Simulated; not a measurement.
# CH$_{5}$FSi: molecular dynamics (part 1 of 3)

CH$_{5}$FSi, computed with RKS PBE0/cc-pVDZ.

It belongs to a series of runs on one base structure; here: dynamics from the highest image of the converged band. Figures and captions count atoms from 1; the log counts them from 0 in places.

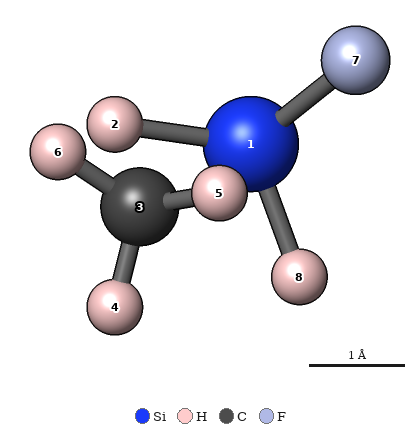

The input geometry (ball-and-stick view, seen at a tilt; atoms are numbered from 1 in the order of the input).

**Results in brief**

```tsv
quantity	value
outcome	finished
mean temperature over the second half	2240 K
trajectory	200 steps, 100 fs
ensemble	nve
temperature in the input	300.0 K
time step	0.5 fs
potential energy (last step)	−11705.9070 eV
mean-field energy (last step)	−11705.9070 eV
largest force (length of the vector) (last step)	2.990 eV/Å
hardware	1 thread of AMD EPYC (Zen 5), 64 GiB of memory available, shared host
wall time	3.2 min
peak memory	0.14 GiB
```

So short a trajectory is not equilibrated.

**Input**
```yaml
crystal:
  periodic: [false, false, false]
  atoms:
    - { symbol: Si, position_ang: [-0.2933, -0.034008, 0.40318] }
    - { symbol: H, position_ang: [0.747341, 0.106634, 1.490133] }
    - { symbol: C, position_ang: [1.90733, -0.033301, 0.402085] }
    - { symbol: H, position_ang: [2.27074, -1.061754, 0.285017] }
    - { symbol: H, position_ang: [1.969159, 0.53916, -0.536733] }
    - { symbol: H, position_ang: [2.47933, 0.497049, 1.177756] }
    - { symbol: F, position_ang: [-0.456129, 1.310742, -0.559296] }
    - { symbol: H, position_ang: [-0.205271, -1.218522, -0.500643] }
basis:
  gaussian: { orbitals: cc-pVDZ }
hamiltonian:
  xc: pbe0
md:
  timestep: 0.5
  n_steps: 200
  ensemble: nve
  temperature: 300.0
  initial_velocities: maxwell_boltzmann
  seed: 2750
```

Command:
```bash
dft run input.yaml --threads 1 --pin off --max-ram 2048MiB --backend cpu --events-out ev --progress --plain --runs-dir out
```

**Log**
```
Engine: dft, x86_64-unknown-linux-gnu
Functional definition: PBE0
  parameter a = 0.25
  parameter kappa = 0.804
  parameter beta = 0.06672455060314922
  exchange = (1 - a)*pbe_x(kappa = kappa, mu = beta*pi^2/3) + a*exact_x
  correlation = pbe_c(beta = beta)
762 factors; integrals over basis functions are off by at most 4.5e-4 eV
mean field evaluation 1: about -11698.2084 eV, gradient 4.9e1 eV
mean field evaluation 2: about -11689.1952 eV, gradient 7.1e1 eV
mean field evaluation 4: about -11703.9493 eV, gradient 5.0e0 eV
mean field evaluation 8: about -11704.0458 eV, gradient 7.2e-2 eV
mean field -11704.04583847 eV, -430.1157512766 hartree, gradient 1.4e-5 eV, S^2 0.000000; 0 other end points of the search recorded, 0 dependent functions left out
the calculation of the forces begins
reference -11704.04586178 eV, -430.1157521330 hartree; 17, 17 occupied and 54, 54 virtual orbitals, 762 factors
md step     0: t =     0.00 fs  T =   300.0 K  F+E_penalty+E_count = -11704.04583847 eV  E_kin = 0.232668 eV  conserved = -11703.81317047 eV  (25 SCF iters)
these checks for a lower state are left out or cut short: starts, cluster_reference, orbital_swaps, neighbouring_geometries, increment
762 factors; integrals over basis functions are off by at most 4.1e-4 eV
mean field evaluation 16: about -11704.0233 eV, gradient 5.7e-1 eV
mean field -11704.04366872 eV, -430.1156715397 hartree, gradient 9.7e-6 eV, S^2 0.000000; 0 other end points of the search recorded, 0 dependent functions left out
the calculation of the forces begins
reference -11704.04369202 eV, -430.1156723961 hartree; 17, 17 occupied and 54, 54 virtual orbitals, 762 factors
md step     1: t =     0.50 fs  T =   297.2 K  F+E_penalty+E_count = -11704.04366872 eV  E_kin = 0.230530 eV  conserved = -11703.81313915 eV  (30 SCF iters)
[... from here on the SCF iterations and repeated set-up lines of each step are left out, up to the last step ...]
md step     2: t =     1.00 fs  T =   288.1 K  F+E_penalty+E_count = -11704.03647731 eV  E_kin = 0.223447 eV  conserved = -11703.81303016 eV  (30 SCF iters)
md step     3: t =     1.50 fs  T =   274.8 K  F+E_penalty+E_count = -11704.02599552 eV  E_kin = 0.213121 eV  conserved = -11703.81287426 eV  (30 SCF iters)
md step     4: t =     2.00 fs  T =   260.4 K  F+E_penalty+E_count = -11704.01467190 eV  E_kin = 0.201951 eV  conserved = -11703.81272134 eV  (24 SCF iters)
md step     5: t =     2.50 fs  T =   247.9 K  F+E_penalty+E_count = -11704.00489674 eV  E_kin = 0.192276 eV  conserved = -11703.81262114 eV  (23 SCF iters)
md step     6: t =     3.00 fs  T =   239.4 K  F+E_penalty+E_count = -11703.99824415 eV  E_kin = 0.185645 eV  conserved = -11703.81259943 eV  (23 SCF iters)
md step     7: t =     3.50 fs  T =   235.2 K  F+E_penalty+E_count = -11703.99507588 eV  E_kin = 0.182429 eV  conserved = -11703.81264725 eV  (23 SCF iters)
md step     8: t =     4.00 fs  T =   234.6 K  F+E_penalty+E_count = -11703.99467035 eV  E_kin = 0.181941 eV  conserved = -11703.81272917 eV  (23 SCF iters)
md step     9: t =     4.50 fs  T =   235.9 K  F+E_penalty+E_count = -11703.99576390 eV  E_kin = 0.182961 eV  conserved = -11703.81280252 eV  (29 SCF iters)
md step    10: t =     5.00 fs  T =   237.7 K  F+E_penalty+E_count = -11703.99721170 eV  E_kin = 0.184376 eV  conserved = -11703.81283565 eV  (29 SCF iters)
md step    11: t =     5.50 fs  T =   239.4 K  F+E_penalty+E_count = -11703.99848689 eV  E_kin = 0.185670 eV  conserved = -11703.81281699 eV  (29 SCF iters)
md step    12: t =     6.00 fs  T =   241.3 K  F+E_penalty+E_count = -11703.99988100 eV  E_kin = 0.187129 eV  conserved = -11703.81275207 eV  (30 SCF iters)
md step    13: t =     6.50 fs  T =   244.7 K  F+E_penalty+E_count = -11704.00242980 eV  E_kin = 0.189773 eV  conserved = -11703.81265715 eV  (30 SCF iters)
md step    14: t =     7.00 fs  T =   251.6 K  F+E_penalty+E_count = -11704.00766535 eV  E_kin = 0.195114 eV  conserved = -11703.81255173 eV  (30 SCF iters)
md step    15: t =     7.50 fs  T =   264.1 K  F+E_penalty+E_count = -11704.01730775 eV  E_kin = 0.204854 eV  conserved = -11703.81245364 eV  (30 SCF iters)
md step    16: t =     8.00 fs  T =   284.4 K  F+E_penalty+E_count = -11704.03298167 eV  E_kin = 0.220606 eV  conserved = -11703.81237566 eV  (30 SCF iters)
md step    17: t =     8.50 fs  T =   314.2 K  F+E_penalty+E_count = -11704.05601367 eV  E_kin = 0.243690 eV  conserved = -11703.81232358 eV  (30 SCF iters)
md step    18: t =     9.00 fs  T =   354.6 K  F+E_penalty+E_count = -11704.08734435 eV  E_kin = 0.275049 eV  conserved = -11703.81229510 eV  (26 SCF iters)
md step    19: t =     9.50 fs  T =   406.5 K  F+E_penalty+E_count = -11704.12757266 eV  E_kin = 0.315293 eV  conserved = -11703.81227976 eV  (29 SCF iters)
md step    20: t =    10.00 fs  T =   470.5 K  F+E_penalty+E_count = -11704.17713025 eV  E_kin = 0.364869 eV  conserved = -11703.81226118 eV  (29 SCF iters)
md step    21: t =    10.50 fs  T =   547.1 K  F+E_penalty+E_count = -11704.23655058 eV  E_kin = 0.424329 eV  conserved = -11703.81222110 eV  (29 SCF iters)
md step    22: t =    11.00 fs  T =   637.7 K  F+E_penalty+E_count = -11704.30675687 eV  E_kin = 0.494609 eV  conserved = -11703.81214761 eV  (29 SCF iters)
md step    23: t =    11.50 fs  T =   744.2 K  F+E_penalty+E_count = -11704.38924394 eV  E_kin = 0.577199 eV  conserved = -11703.81204450 eV  (29 SCF iters)
md step    24: t =    12.00 fs  T =   869.1 K  F+E_penalty+E_count = -11704.48601390 eV  E_kin = 0.674077 eV  conserved = -11703.81193702 eV  (29 SCF iters)
md step    25: t =    12.50 fs  T =  1015.2 K  F+E_penalty+E_count = -11704.59918000 eV  E_kin = 0.787310 eV  conserved = -11703.81187007 eV  (29 SCF iters)
md step    26: t =    13.00 fs  T =  1184.2 K  F+E_penalty+E_count = -11704.73028222 eV  E_kin = 0.918387 eV  conserved = -11703.81189495 eV  (29 SCF iters)
md step    27: t =    13.50 fs  T =  1376.4 K  F+E_penalty+E_count = -11704.87952311 eV  E_kin = 1.067475 eV  conserved = -11703.81204857 eV  (28 SCF iters)
md step    28: t =    14.00 fs  T =  1589.7 K  F+E_penalty+E_count = -11705.04522361 eV  E_kin = 1.232885 eV  conserved = -11703.81233900 eV  (28 SCF iters)
md step    29: t =    14.50 fs  T =  1819.3 K  F+E_penalty+E_count = -11705.22371717 eV  E_kin = 1.410973 eV  conserved = -11703.81274402 eV  (27 SCF iters)
md step    30: t =    15.00 fs  T =  2058.5 K  F+E_penalty+E_count = -11705.40969848 eV  E_kin = 1.596477 eV  conserved = -11703.81322193 eV  (27 SCF iters)
md step    31: t =    15.50 fs  T =  2299.2 K  F+E_penalty+E_count = -11705.59686219 eV  E_kin = 1.783137 eV  conserved = -11703.81372531 eV  (28 SCF iters)
md step    32: t =    16.00 fs  T =  2532.9 K  F+E_penalty+E_count = -11705.77861126 eV  E_kin = 1.964397 eV  conserved = -11703.81421382 eV  (28 SCF iters)
md step    33: t =    16.50 fs  T =  2751.6 K  F+E_penalty+E_count = -11705.94865590 eV  E_kin = 2.133999 eV  conserved = -11703.81465671 eV  (28 SCF iters)
md step    34: t =    17.00 fs  T =  2948.1 K  F+E_penalty+E_count = -11706.10144478 eV  E_kin = 2.286411 eV  conserved = -11703.81503419 eV  (27 SCF iters)
md step    35: t =    17.50 fs  T =  3116.6 K  F+E_penalty+E_count = -11706.23242790 eV  E_kin = 2.417094 eV  conserved = -11703.81533422 eV  (28 SCF iters)
md step    36: t =    18.00 fs  T =  3252.7 K  F+E_penalty+E_count = -11706.33818588 eV  E_kin = 2.522633 eV  conserved = -11703.81555267 eV  (28 SCF iters)
md step    37: t =    18.50 fs  T =  3353.4 K  F+E_penalty+E_count = -11706.41644678 eV  E_kin = 2.600756 eV  conserved = -11703.81569071 eV  (24 SCF iters)
md step    38: t =    19.00 fs  T =  3417.2 K  F+E_penalty+E_count = -11706.46602308 eV  E_kin = 2.650269 eV  conserved = -11703.81575364 eV  (27 SCF iters)
md step    39: t =    19.50 fs  T =  3443.9 K  F+E_penalty+E_count = -11706.48669922 eV  E_kin = 2.670949 eV  conserved = -11703.81574992 eV  (28 SCF iters)
md step    40: t =    20.00 fs  T =  3434.2 K  F+E_penalty+E_count = -11706.47910365 eV  E_kin = 2.663418 eV  conserved = -11703.81568589 eV  (27 SCF iters)
md step    41: t =    20.50 fs  T =  3389.9 K  F+E_penalty+E_count = -11706.44461705 eV  E_kin = 2.629051 eV  conserved = -11703.81556640 eV  (28 SCF iters)
md step    42: t =    21.00 fs  T =  3313.7 K  F+E_penalty+E_count = -11706.38533643 eV  E_kin = 2.569945 eV  conserved = -11703.81539173 eV  (27 SCF iters)
md step    43: t =    21.50 fs  T =  3209.2 K  F+E_penalty+E_count = -11706.30410527 eV  E_kin = 2.488944 eV  conserved = -11703.81516139 eV  (27 SCF iters)
md step    44: t =    22.00 fs  T =  3081.2 K  F+E_penalty+E_count = -11706.20455371 eV  E_kin = 2.389674 eV  conserved = -11703.81487998 eV  (27 SCF iters)
md step    45: t =    22.50 fs  T =  2935.3 K  F+E_penalty+E_count = -11706.09105076 eV  E_kin = 2.276486 eV  conserved = -11703.81456445 eV  (27 SCF iters)
md step    46: t =    23.00 fs  T =  2777.6 K  F+E_penalty+E_count = -11705.96846034 eV  E_kin = 2.154214 eV  conserved = -11703.81424612 eV  (27 SCF iters)
md step    47: t =    23.50 fs  T =  2614.5 K  F+E_penalty+E_count = -11705.84167525 eV  E_kin = 2.027712 eV  conserved = -11703.81396332 eV  (28 SCF iters)
md step    48: t =    24.00 fs  T =  2451.5 K  F+E_penalty+E_count = -11705.71504156 eV  E_kin = 1.901294 eV  conserved = -11703.81374734 eV  (28 SCF iters)
md step    49: t =    24.50 fs  T =  2292.9 K  F+E_penalty+E_count = -11705.59190002 eV  E_kin = 1.778294 eV  conserved = -11703.81360650 eV  (28 SCF iters)
md step    50: t =    25.00 fs  T =  2141.6 K  F+E_penalty+E_count = -11705.47447053 eV  E_kin = 1.660949 eV  conserved = -11703.81352106 eV  (29 SCF iters)
md step    51: t =    25.50 fs  T =  1999.4 K  F+E_penalty+E_count = -11705.36414510 eV  E_kin = 1.550689 eV  conserved = -11703.81345570 eV  (29 SCF iters)
md step    52: t =    26.00 fs  T =  1867.9 K  F+E_penalty+E_count = -11705.26203042 eV  E_kin = 1.448654 eV  conserved = -11703.81337646 eV  (28 SCF iters)
md step    53: t =    26.50 fs  T =  1748.7 K  F+E_penalty+E_count = -11705.16947187 eV  E_kin = 1.356206 eV  conserved = -11703.81326552 eV  (29 SCF iters)
md step    54: t =    27.00 fs  T =  1644.2 K  F+E_penalty+E_count = -11705.08833391 eV  E_kin = 1.275207 eV  conserved = -11703.81312709 eV  (29 SCF iters)
md step    55: t =    27.50 fs  T =  1557.6 K  F+E_penalty+E_count = -11705.02095750 eV  E_kin = 1.207977 eV  conserved = -11703.81298076 eV  (26 SCF iters)
md step    56: t =    28.00 fs  T =  1491.8 K  F+E_penalty+E_count = -11704.96986414 eV  E_kin = 1.157009 eV  conserved = -11703.81285547 eV  (29 SCF iters)
md step    57: t =    28.50 fs  T =  1450.0 K  F+E_penalty+E_count = -11704.93731734 eV  E_kin = 1.124536 eV  conserved = -11703.81278171 eV  (28 SCF iters)
md step    58: t =    29.00 fs  T =  1433.9 K  F+E_penalty+E_count = -11704.92484823 eV  E_kin = 1.112060 eV  conserved = -11703.81278860 eV  (27 SCF iters)
md step    59: t =    29.50 fs  T =  1444.0 K  F+E_penalty+E_count = -11704.93280478 eV  E_kin = 1.119903 eV  conserved = -11703.81290205 eV  (27 SCF iters)
md step    60: t =    30.00 fs  T =  1478.7 K  F+E_penalty+E_count = -11704.95997036 eV  E_kin = 1.146831 eV  conserved = -11703.81313972 eV  (27 SCF iters)
md step    61: t =    30.50 fs  T =  1534.2 K  F+E_penalty+E_count = -11705.00334119 eV  E_kin = 1.189846 eV  conserved = -11703.81349481 eV  (27 SCF iters)
md step    62: t =    31.00 fs  T =  1604.5 K  F+E_penalty+E_count = -11705.05827587 eV  E_kin = 1.244357 eV  conserved = -11703.81391870 eV  (27 SCF iters)
md step    63: t =    31.50 fs  T =  1682.6 K  F+E_penalty+E_count = -11705.11928252 eV  E_kin = 1.304977 eV  conserved = -11703.81430592 eV  (27 SCF iters)
md step    64: t =    32.00 fs  T =  1762.7 K  F+E_penalty+E_count = -11705.18159645 eV  E_kin = 1.367088 eV  conserved = -11703.81450889 eV  (27 SCF iters)
md step    65: t =    32.50 fs  T =  1842.4 K  F+E_penalty+E_count = -11705.24326110 eV  E_kin = 1.428857 eV  conserved = -11703.81440452 eV  (27 SCF iters)
md step    66: t =    33.00 fs  T =  1924.7 K  F+E_penalty+E_count = -11705.30671671 eV  E_kin = 1.492717 eV  conserved = -11703.81399922 eV  (27 SCF iters)
md step    67: t =    33.50 fs  T =  2017.8 K  F+E_penalty+E_count = -11705.37843997 eV  E_kin = 1.564941 eV  conserved = -11703.81349898 eV  (28 SCF iters)
md step    68: t =    34.00 fs  T =  2130.7 K  F+E_penalty+E_count = -11705.46576201 eV  E_kin = 1.652509 eV  conserved = -11703.81325313 eV  (27 SCF iters)
md step    69: t =    34.50 fs  T =  2267.1 K  F+E_penalty+E_count = -11705.57183416 eV  E_kin = 1.758285 eV  conserved = -11703.81354921 eV  (27 SCF iters)
md step    70: t =    35.00 fs  T =  2420.5 K  F+E_penalty+E_count = -11705.69167317 eV  E_kin = 1.877275 eV  conserved = -11703.81439857 eV  (27 SCF iters)
md step    71: t =    35.50 fs  T =  2574.5 K  F+E_penalty+E_count = -11705.81218873 eV  E_kin = 1.996678 eV  conserved = -11703.81551115 eV  (27 SCF iters)
md step    72: t =    36.00 fs  T =  2707.7 K  F+E_penalty+E_count = -11705.91646974 eV  E_kin = 2.099987 eV  conserved = -11703.81648224 eV  (27 SCF iters)
md step    73: t =    36.50 fs  T =  2801.4 K  F+E_penalty+E_count = -11705.98970161 eV  E_kin = 2.172684 eV  conserved = -11703.81701720 eV  (28 SCF iters)
md step    74: t =    37.00 fs  T =  2845.0 K  F+E_penalty+E_count = -11706.02351669 eV  E_kin = 2.206478 eV  conserved = -11703.81703913 eV  (27 SCF iters)
md step    75: t =    37.50 fs  T =  2837.4 K  F+E_penalty+E_count = -11706.01721771 eV  E_kin = 2.200571 eV  conserved = -11703.81664720 eV  (24 SCF iters)
md step    76: t =    38.00 fs  T =  2785.5 K  F+E_penalty+E_count = -11705.97637201 eV  E_kin = 2.160351 eV  conserved = -11703.81602114 eV  (27 SCF iters)
md step    77: t =    38.50 fs  T =  2701.1 K  F+E_penalty+E_count = -11705.91016686 eV  E_kin = 2.094831 eV  conserved = -11703.81533634 eV  (27 SCF iters)
md step    78: t =    39.00 fs  T =  2596.9 K  F+E_penalty+E_count = -11705.82877655 eV  E_kin = 2.014060 eV  conserved = -11703.81471684 eV  (27 SCF iters)
md step    79: t =    39.50 fs  T =  2484.9 K  F+E_penalty+E_count = -11705.74145144 eV  E_kin = 1.927223 eV  conserved = -11703.81422888 eV  (28 SCF iters)
md step    80: t =    40.00 fs  T =  2374.5 K  F+E_penalty+E_count = -11705.65545999 eV  E_kin = 1.841566 eV  conserved = -11703.81389405 eV  (27 SCF iters)
md step    81: t =    40.50 fs  T =  2272.0 K  F+E_penalty+E_count = -11705.57573489 eV  E_kin = 1.762034 eV  conserved = -11703.81370073 eV  (28 SCF iters)
md step    82: t =    41.00 fs  T =  2180.9 K  F+E_penalty+E_count = -11705.50502996 eV  E_kin = 1.691411 eV  conserved = -11703.81361917 eV  (27 SCF iters)
md step    83: t =    41.50 fs  T =  2102.7 K  F+E_penalty+E_count = -11705.44438126 eV  E_kin = 1.630771 eV  conserved = -11703.81361002 eV  (27 SCF iters)
md step    84: t =    42.00 fs  T =  2037.4 K  F+E_penalty+E_count = -11705.39372244 eV  E_kin = 1.580088 eV  conserved = -11703.81363473 eV  (27 SCF iters)
md step    85: t =    42.50 fs  T =  1984.2 K  F+E_penalty+E_count = -11705.35251029 eV  E_kin = 1.538849 eV  conserved = -11703.81366100 eV  (27 SCF iters)
md step    86: t =    43.00 fs  T =  1942.5 K  F+E_penalty+E_count = -11705.32023572 eV  E_kin = 1.506562 eV  conserved = -11703.81367325 eV  (27 SCF iters)
md step    87: t =    43.50 fs  T =  1912.2 K  F+E_penalty+E_count = -11705.29668524 eV  E_kin = 1.483010 eV  conserved = -11703.81367518 eV  (27 SCF iters)
md step    88: t =    44.00 fs  T =  1893.1 K  F+E_penalty+E_count = -11705.28190014 eV  E_kin = 1.468215 eV  conserved = -11703.81368532 eV  (27 SCF iters)
md step    89: t =    44.50 fs  T =  1885.3 K  F+E_penalty+E_count = -11705.27591153 eV  E_kin = 1.462191 eV  conserved = -11703.81372085 eV  (27 SCF iters)
md step    90: t =    45.00 fs  T =  1888.6 K  F+E_penalty+E_count = -11705.27849340 eV  E_kin = 1.464715 eV  conserved = -11703.81377791 eV  (28 SCF iters)
md step    91: t =    45.50 fs  T =  1902.4 K  F+E_penalty+E_count = -11705.28921969 eV  E_kin = 1.475395 eV  conserved = -11703.81382446 eV  (28 SCF iters)
md step    92: t =    46.00 fs  T =  1926.5 K  F+E_penalty+E_count = -11705.30791416 eV  E_kin = 1.494095 eV  conserved = -11703.81381918 eV  (27 SCF iters)
md step    93: t =    46.50 fs  T =  1961.7 K  F+E_penalty+E_count = -11705.33518315 eV  E_kin = 1.521421 eV  conserved = -11703.81376194 eV  (26 SCF iters)
md step    94: t =    47.00 fs  T =  2009.7 K  F+E_penalty+E_count = -11705.37234001 eV  E_kin = 1.558605 eV  conserved = -11703.81373490 eV  (27 SCF iters)
md step    95: t =    47.50 fs  T =  2071.1 K  F+E_penalty+E_count = -11705.42013180 eV  E_kin = 1.606234 eV  conserved = -11703.81389746 eV  (27 SCF iters)
md step    96: t =    48.00 fs  T =  2143.0 K  F+E_penalty+E_count = -11705.47640397 eV  E_kin = 1.661997 eV  conserved = -11703.81440698 eV  (27 SCF iters)
md step    97: t =    48.50 fs  T =  2216.0 K  F+E_penalty+E_count = -11705.53390444 eV  E_kin = 1.718616 eV  conserved = -11703.81528851 eV  (28 SCF iters)
md step    98: t =    49.00 fs  T =  2274.2 K  F+E_penalty+E_count = -11705.58009400 eV  E_kin = 1.763760 eV  conserved = -11703.81633375 eV  (28 SCF iters)
md step    99: t =    49.50 fs  T =  2299.3 K  F+E_penalty+E_count = -11705.60037265 eV  E_kin = 1.783259 eV  conserved = -11703.81711329 eV  (27 SCF iters)
md step   100: t =    50.00 fs  T =  2278.7 K  F+E_penalty+E_count = -11705.58443738 eV  E_kin = 1.767301 eV  conserved = -11703.81713658 eV  (28 SCF iters)
md step   101: t =    50.50 fs  T =  2214.2 K  F+E_penalty+E_count = -11705.53333780 eV  E_kin = 1.717209 eV  conserved = -11703.81612837 eV  (28 SCF iters)
md step   102: t =    51.00 fs  T =  2126.0 K  F+E_penalty+E_count = -11705.46313412 eV  E_kin = 1.648815 eV  conserved = -11703.81431886 eV  (28 SCF iters)
md step   103: t =    51.50 fs  T =  2048.4 K  F+E_penalty+E_count = -11705.40113821 eV  E_kin = 1.588643 eV  conserved = -11703.81249541 eV  (28 SCF iters)
md step   104: t =    52.00 fs  T =  2015.0 K  F+E_penalty+E_count = -11705.37432160 eV  E_kin = 1.562717 eV  conserved = -11703.81160477 eV  (28 SCF iters)
```
